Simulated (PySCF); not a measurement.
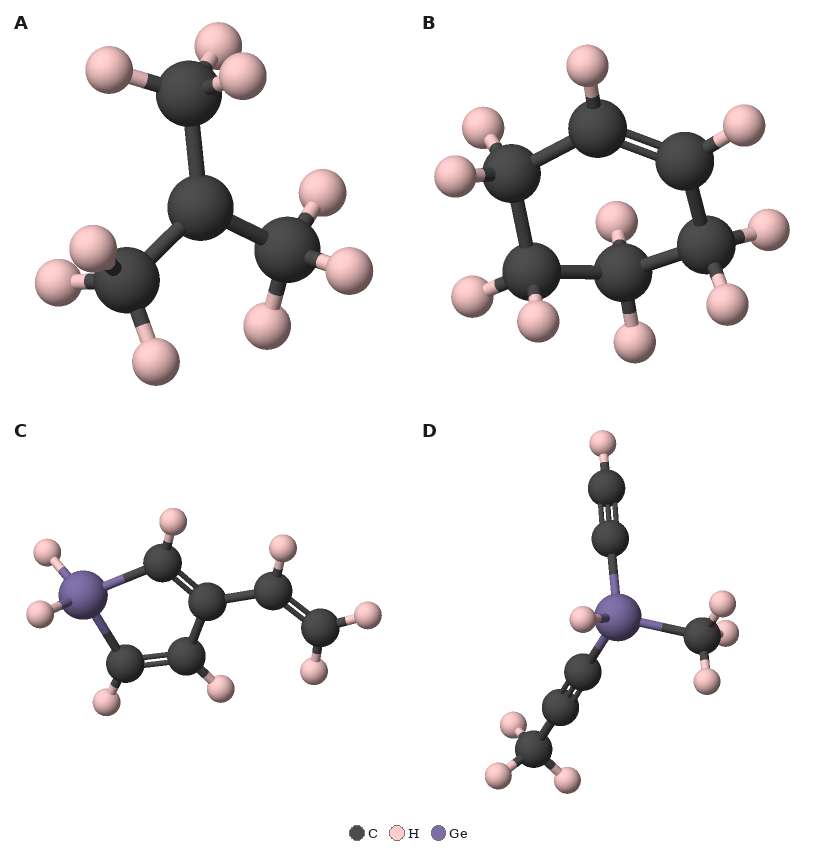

Source: calculation with PySCF.

```xyz
15
charge 0, multiplicity 1
C    -2.8341   -2.0402    0.3215
C    -2.1081   -1.0850    0.5209
Ge   -1.0018    0.4403    0.8187
C    -1.5677    1.8859   -0.3505
C     0.7906   -0.0473    0.4395
C     1.9441   -0.3546    0.1970
C     3.3148   -0.7325   -0.0951
H    -3.4675   -2.8925    0.1493
H    -1.1169    0.8282    2.3021
H    -0.9258    2.7649   -0.1954
H    -1.4875    1.5654   -1.3986
H    -2.6111    2.1594   -0.1395
H     3.9697   -0.5473    0.7708
H     3.7109   -0.1607   -0.9487
H     3.3808   -1.8028   -0.3458
```

> Which panel shows the molecule in this file?

D. The file holds C6H8Ge, `C#[C][Ge@H]([CH3])[C]#CC`.

Time and hardware: 4 timed runs behind this (inputs of 13 to 16 atoms) took 28 s to 9 min of wall time each, on one thread of Arm Neoverse N1. The hosts were shared, so the times are rough.
